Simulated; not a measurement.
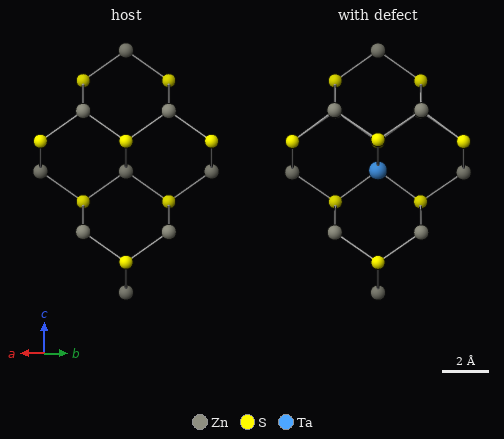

Left: perfect ZnS. Right: the same region with one point defect, after relaxing the atoms in a supercell of 64 sites. A ball-and-stick model of the atoms within 5.4 Å of one point, in a slice 5.0 Å thick across the line of sight, seen along [110].

Method: DFT, PBEsol, PAW, plane waves. (plane-wave cutoff 420 eV; k-point mesh 1 × 1 × 1; mesh shifted by (0.25, 0.25, 0.25); no spin polarisation) Fermi-Dirac smearing of 0.01 eV. A uniform background neutralises the charged cell. The axes drawn are those of the host's conventional cell.

> Which defect is it?

A zinc atom is replaced by tantalum.

The charge state of the cell is −1.

> What does the relaxation do around it?

In the host the Zn atom has 4 S at 2.32 Å; the Ta atom ends with 4 S at 2.34 to 2.36 Å. Of the host's atoms, a sulfur atom moves furthest from its site, by 0.12 Å. The Ta atom itself moves 0.08 Å from where it was put.

Limits of the set-up: the cell is charged, on a uniform background, and energies carry no finite-size correction.

Time and hardware: the PBEsol relaxation behind this (64 atoms in its input) needed 6.8 s on one NVIDIA GB300 GPU, with 8 threads of Arm Neoverse V2. Launch command: `dft run in.yaml --threads 8 --pin off --max-ram 118750MiB --runs-dir r --events-out ev --progress --plain --backend cuda --devices 0,`. The machine was shared, and the program was a development build.
